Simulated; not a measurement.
# The potential across Ge(111)-(1x1)-Sb, top site, H below

A slab of Ge(111)-(1x1)-Sb, top site, H below between vacuum on both sides (PBE, 12 × 12 k-points in the plane). The curve is the electrostatic potential energy of an electron, averaged over planes parallel to the surface; zero is the Fermi level.

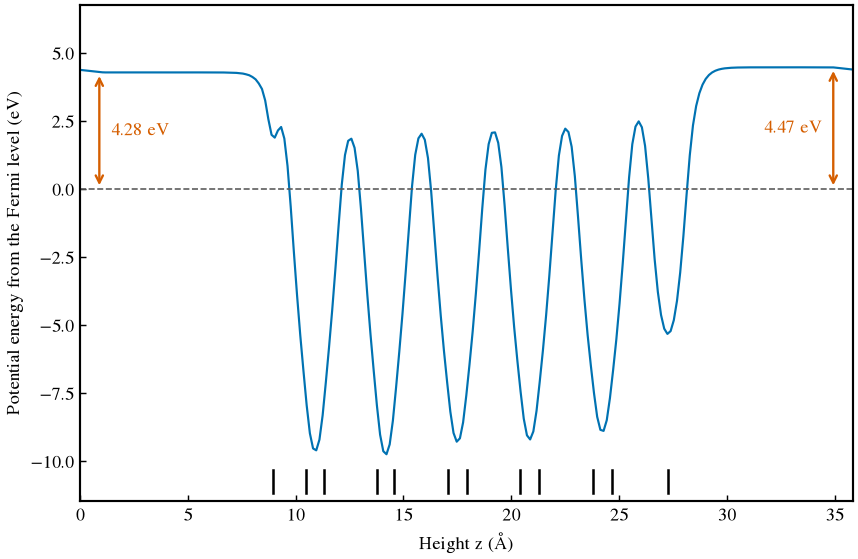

Away from the slab the potential is flat, and its height above the Fermi level is the work function: 4.47 eV on the upper face and 4.28 eV on the lower one. The difference of 0.19 eV is the step that the slab's dipole makes between its two sides. The ticks at the foot mark the 12 atomic layers, 18.3 Å from the first to the last. Near the atoms the curve depends on how their cores are smoothed; only its flat parts count here.

Unless a measurement is named, the values are calculated.

Measured cost: 3 min on 4 threads of Arm Neoverse V1, shared host (SCF, bands and DOS, PBE, Ge10SbH, 12 atoms, k-mesh 12×12×1, cutoff 420 eV).
